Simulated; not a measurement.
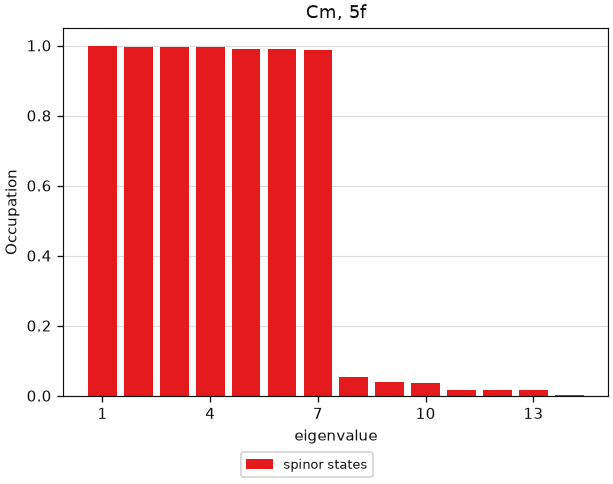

Eigenvalues of the local occupation matrix of the f shell (Löwdin-orthogonalised atomic projectors).

This input was run:

```
crystal:
  lattice:
    - [0.0, 2.9848970203, 2.9848970203]
    - [2.9848970203, 0.0, 2.9848970203]
    - [2.9848970203, 2.9848970203, 0.0]
  atoms:
    - { symbol: Cm, position: [0.5, 0.5, 0.5], spin: 6.42, spin_axis: [0.0, 0.0, 1.0] }
    - { symbol: As, position: [0.0, 0.0, 0.0] }
basis:
  ecutwfc: 420
  ecutrho_ratio: 4
kpoints:
  mp_grid: { grid: [10, 10, 10] }
hamiltonian:
  xc: pbe
scf:
  occupations: { method: gaussian, width: 0.05 }
output:
  forces: true
  stress: true
  eigenvalues: true
  populations: true
  hubbard: { sites: [{ species: Cm, l: f }] }
  write_density: true
  write_potential: true
  elf: true
  volumetric_format: npy
magnetization:
  noncollinear: true
  spin_orbit: true
```

Command:
```bash
dft run input.yaml --threads 4 --pin off --max-ram 8192MiB --backend cpu --events-out ev --progress --plain --runs-dir out
```

> What configuration do these occupations show?

Counting eigenvalues over 0.6 as filled, Cm has 7 filled f states (f⁷); the eigenvalues sum to 7.1. The small eigenvalues come from mixing with neighbours' orbitals.

The run is magnetic, with a net spin moment of 6.6 μB a cell, so time reversal doesn't pair the spinor levels. The run may have settled in a state above the lowest, so this need not be the ground state.

Time and hardware: a run of the PBE single point with spin-orbit coupling behind this (2 atoms in its input) needed 43 s of wall time on 4 threads of Arm Neoverse V1, with a peak memory of 0.91 GiB. The host was shared, and the program was a development build.
